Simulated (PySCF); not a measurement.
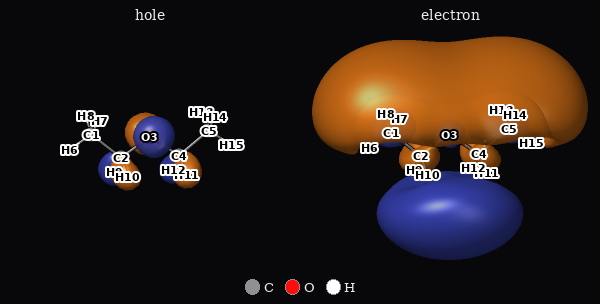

Figure. C4H10O, SMILES `CCOCC`. Leading natural transition orbital pair of T₃ (TDA triplet states); the surfaces enclose about 78 % of each orbital's density.

PySCF calculation, B3LYP/6-311+G**, gas phase; geometry: GFN2-xTB. No frequency check shows the geometry to be a minimum.

Coordinates in Å:

```
C1       2.3747    0.4166    0.0001
C2       1.1770   -0.5191    0.0000
O3       0.0000    0.2530   -0.0003
C4      -1.1770   -0.5191    0.0001
C5      -2.3747    0.4166    0.0001
H6       3.2965   -0.1585    0.0002
H7       2.3466    1.0508   -0.8815
H8       2.3466    1.0506    0.8817
H9       1.1989   -1.1699    0.8901
H10      1.1989   -1.1698   -0.8902
H11     -1.1989   -1.1698   -0.8901
H12     -1.1989   -1.1699    0.8901
H13     -2.3467    1.0506    0.8818
H14     -2.3467    1.0507   -0.8814
H15     -3.2965   -0.1585   -0.0001
```

Characterise the state.

Answer. 6.96 eV (178 nm), spin-forbidden from the singlet ground state, n → diffuse (Rydberg-like) orbital; the leading pair carries 100 %; hole on O3 (57 %), C2 and C4 (9 % each) and H9, H10, H11 and H12 (5 % each), electron on C1 and C5 (10 % each), H7, H8, H13 and H14 (8 % each) and C2 and C4 (7 % each) (atom shares of so diffuse an orbital are rough); their centroids lie 0.5 Å apart. In canonical orbitals it is mainly HOMO → LUMO+2 (96 %). The HOMO–LUMO gap is 7.33 eV.

Run time: the PySCF run behind this (15 atoms in its input) took 6.6 min (wall time) on one thread of Intel Xeon at 2.5 GHz (Skylake/Cascade Lake). The host was shared with other jobs, which can slow a run.
